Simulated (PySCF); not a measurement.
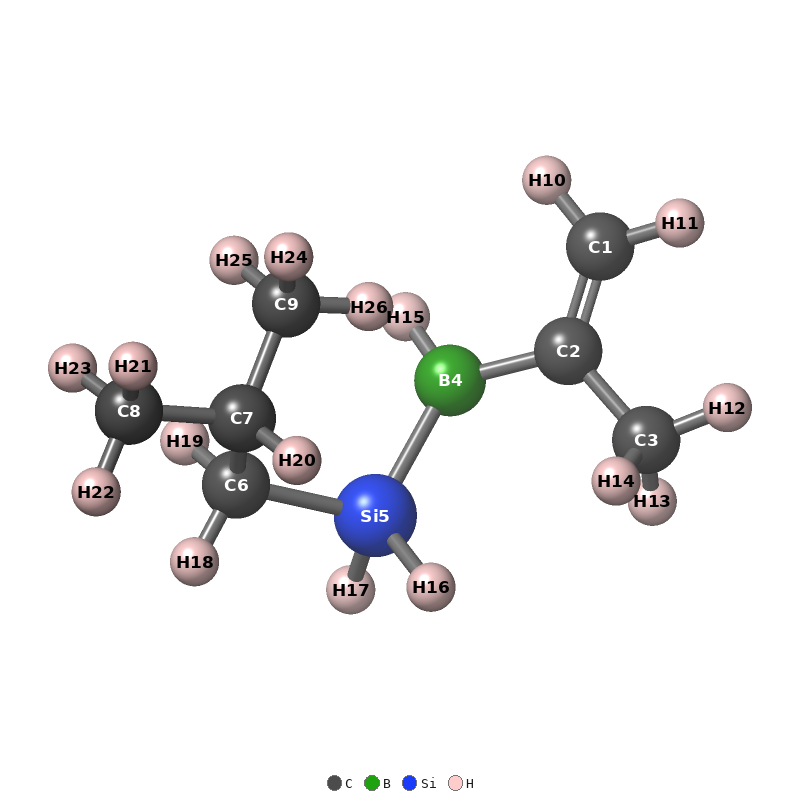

The computed structure is the end point of a GFN2-xTB optimisation. No frequency run is at hand to confirm it as a minimum. Electric field gradients from the ground-state density, PBE0/pcSseg-1 (PySCF 2.14.0), non-relativistic apart from any core potentials.

Give the largest field-gradient component, the quadrupole coupling constant and the asymmetry for 11B at B4 (Q = 40.59 mb).

| atom | V_zz (a.u.) | e²qQ/h (MHz) | η |
| --- | --- | --- | --- |
| B4 | 0.585 | 5.58 | 0.02 |

The geometry is semi-empirical. Around B, Si such bond lengths and angles can be off by a tenth of an ångström or more and by several degrees, and values that hang on the shape move with them.

Time and hardware: the PBE0/pcSseg-1 NMR shielding run behind this (26 atoms in its input) took 1.8 min of wall time on one thread of Arm Neoverse N1, with a peak memory of 1.1 GiB. The host was shared, so the time is rough.
